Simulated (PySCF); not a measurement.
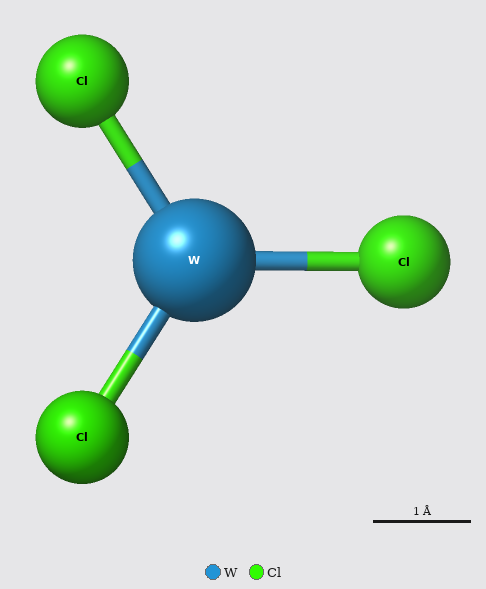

**Figure 1.** The structure as given in the input (ball-and-stick view, seen on its broad side). Sticks mark near contacts. Bond lengths as drawn: Cl–W 2.19 to 2.20 Å.

**WCl3 (charge +1): frequency calculation**

The run: frequency calculation of WCl3, charge +1. Method and program: UKS-based B3LYP, W def2-SVP with ECP60, Cl def2-SVP; non-relativistic Hamiltonian with a scalar-relativistic core potential; density fitting (PySCF 2.14.0).

## Input file
```python
from pyscf import gto, scf, dft
mol = gto.M(atom='''
W      0.016406     0.000000    -0.009464
Cl    -0.071410    -0.000012     2.184604
Cl     1.912128     0.000014    -1.102968
Cl    -1.926819    -0.000003    -1.031971''',
    basis={'W': 'def2-SVP', 'Cl': 'def2-SVP'},
    ecp={'W': 'def2-SVP'},
    charge=1, spin=0)
mf = dft.UKS(mol, xc='B3LYP')
mf.grids.atom_grid = (75, 302)
aux = {'W': 'def2-universal-JKFIT', 'Cl': 'def2-universal-JKFIT'}
mf = mf.density_fit(auxbasis=aux)
mf.conv_tol = 1e-09
mf.diis_space = 10
mf.max_cycle = 60
mf.verbose = 4
mf.kernel()
```

The script is an equivalent of the set-up of the self-consistent field. The run itself was carried out by a driver, which started from the orbitals of the step before it where there was one and computed the further properties.

Run as:
```bash
OMP_NUM_THREADS=2 python axn.py task.json out
```

## Log
```
init E= -1447.11565751724
  alpha nocc = 32  HOMO = -0.470491870420733  LUMO = -0.367305269727334
  beta  nocc = 32  HOMO = -0.470491818839569  LUMO = -0.367305269727334
  HOMO = -0.47049181884  LUMO = -0.367305269727  gap/eV = 2.80785
cycle= 1 E= -1447.11565751715  delta_E= 9.37e-11  |g|= 1.51e-05  |ddm|= 2.98e-05
  alpha nocc = 32  HOMO = -0.470496236312837  LUMO = -0.367310363035109
  beta  nocc = 32  HOMO = -0.470496194094923  LUMO = -0.367310363035109
  HOMO = -0.470496194095  LUMO = -0.367310363035  gap/eV = 2.80783
cycle= 2 E= -1447.11565751645  delta_E= 6.91e-10  |g|= 3.73e-05  |ddm|= 5.81e-05
  alpha nocc = 32  HOMO = -0.470492513796794  LUMO = -0.367306289651466
  beta  nocc = 32  HOMO = -0.470492473768291  LUMO = -0.367306289651466
  HOMO = -0.470492473768  LUMO = -0.367306289651  gap/eV = 2.80784
cycle= 3 E= -1447.11565751728  delta_E= -8.21e-10  |g|= 6.07e-06  |ddm|= 4.2e-05
  alpha nocc = 32  HOMO = -0.470493136586929  LUMO = -0.36730670095858
  beta  nocc = 32  HOMO = -0.470493098804438  LUMO = -0.36730670095858
  HOMO = -0.470493098804  LUMO = -0.367306700959  gap/eV = 2.80784
cycle= 4 E= -1447.11565751729  delta_E= -1.68e-11  |g|= 5.55e-07  |ddm|= 6.76e-06
  alpha nocc = 32  HOMO = -0.470493251633201  LUMO = -0.367306765126088
  beta  nocc = 32  HOMO = -0.470493220715645  LUMO = -0.367306765126088
  HOMO = -0.470493220716  LUMO = -0.367306765126  gap/eV = 2.80785
Extra cycle  E= -1447.1156575173  delta_E= -6.82e-12  |g|= 4.49e-07  |ddm|= 4.87e-06
converged SCF energy = -1447.1156575173  <S^2> = 0.66394988  2S+1 = 1.9120145
```

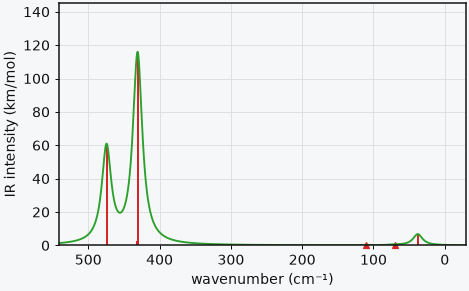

**Figure 2.** Harmonic infrared spectrum, unscaled: sticks (degenerate modes added up, dark ones marked on the axis) with a Lorentzian envelope of 16 cm⁻¹ full width, scaled to the tallest stick. 6 modes from 38 to 474 cm⁻¹, none imaginary. The strongest line is at 431 cm⁻¹ (116 km/mol). All modes, in cm⁻¹ (km/mol): 38 (7.0), 71 (0.3), 111 (0.1), 431 (116), 432 (2.9), 474 (60).

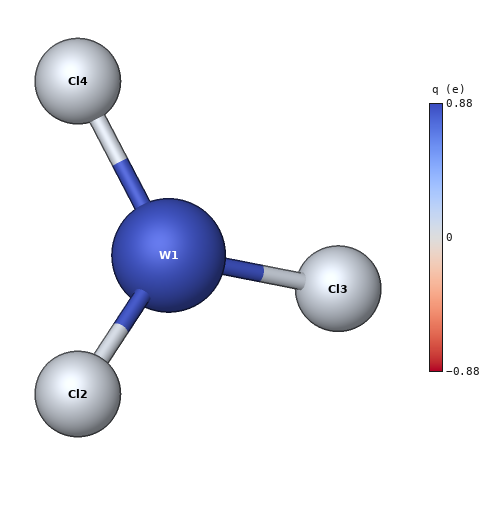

**Figure 3.** Mulliken charges, as the colour of each atom (ball-and-stick view, seen at a tilt; atoms are numbered from 1 in the order of the input). By element: W +0.84 and Cl +0.05 to +0.06 e.

## Results in brief

```json
{"quantity": "outcome", "value": "converged"}
{"quantity": "total energy", "value": "−1447.115658 hartree"}
{"quantity": "⟨S²⟩", "value": "0.664"}
{"quantity": "HOMO", "value": "−12.80 eV"}
{"quantity": "LUMO", "value": "−9.99 eV"}
{"quantity": "zero-point energy", "value": "0.003546 hartree"}
{"quantity": "wavenumbers, lowest and highest", "value": "38 and 474 cm⁻¹"}
{"quantity": "hardware", "value": "2 threads of Arm Neoverse V2, 24 GiB of memory available, shared host"}
{"quantity": "wall time", "value": "69 s (CPU time 2.1 min)"}
{"quantity": "peak memory", "value": "1.2 GiB"}
```

## Remarks

Checks after the run noted: the SCF density has lower symmetry than the nuclear frame; spin contamination. ⟨S²⟩ is 0.66 against 0.00 for a pure state: the solution is spin-contaminated.
